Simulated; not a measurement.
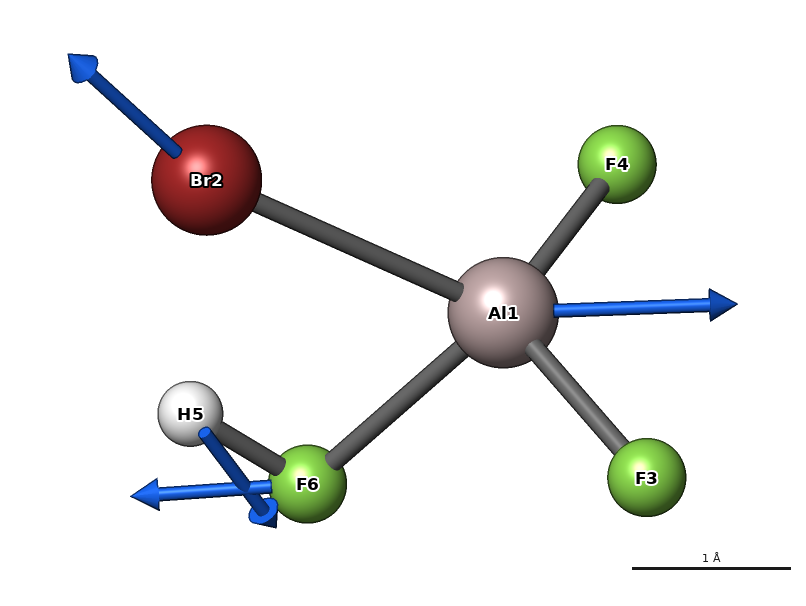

Arrows show the forces on the atoms, 2 Å of arrow for 1 eV/Å; forces under a tenth of the largest aren't drawn. Level of theory: PBE0-D4/def2-SVP.

Along which bond is the force strongest?

Al1–Br2, now 2.282 Å: the forces push its atoms apart, so a first step downhill lengthens it.

List the force components in the frame of the picture (x right, y up, z towards the viewer), in eV/Å.

| atom | Fx | Fy | Fz |
| --- | --- | --- | --- |
| Al1 | 0.59 | 0.02 | −0.03 |
| Br2 | −0.35 | 0.32 | 0.34 |
| F3 | −0.01 | −0.01 | 0.01 |
| F4 | −0.01 | 0.01 | −0.01 |
| H5 | 0.23 | −0.31 | −0.32 |
| F6 | −0.45 | −0.03 | 0.01 |

Cost: the PBE0-D4/def2-SVP run behind this (6 atoms in its input) took 93 s of wall time on 4 threads of Intel Xeon at 2.5 GHz. The host was shared, so the time is rough. The program was a development build.
